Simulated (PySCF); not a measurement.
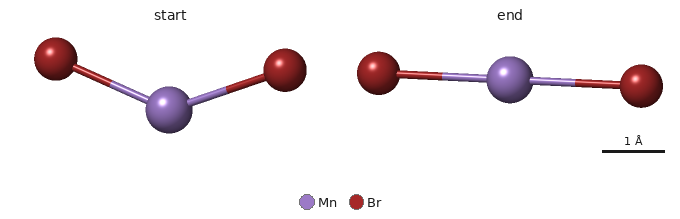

The structure of MnBr2 (multiplicity 6) before (left) and after (right) a relaxation, at one scale.

A ball-and-stick model, seen from a free direction.

The start comes from GFN2-xTB. Its atoms were then displaced at random by about 0.03 Å.

The calculation used PBE0-D3(BJ)/def2-SVP geometry optimisation, gas phase in PySCF 2.14.0, density-fitted response routines. 

Q: Describe what moved and what it gained.

A: The largest move after the best rigid fit is that of the Mn atom, 0.49 Å. By element the largest moves are Mn 0.49 Å, Br 0.39 Å. Near-neighbour distances that change, for instance: Br–Mn 2.144 → 2.330 Å, Br–Mn 2.186 → 2.330 Å. Bond angles that change, for instance: Br–Mn–Br 139.9° → 180.0°. After 13 geometry steps the energy has fallen by 14.3 kcal/mol. The run took 2.3 min on 1 thread of Intel(R) Xeon(R) Platinum 8488C (shared host).
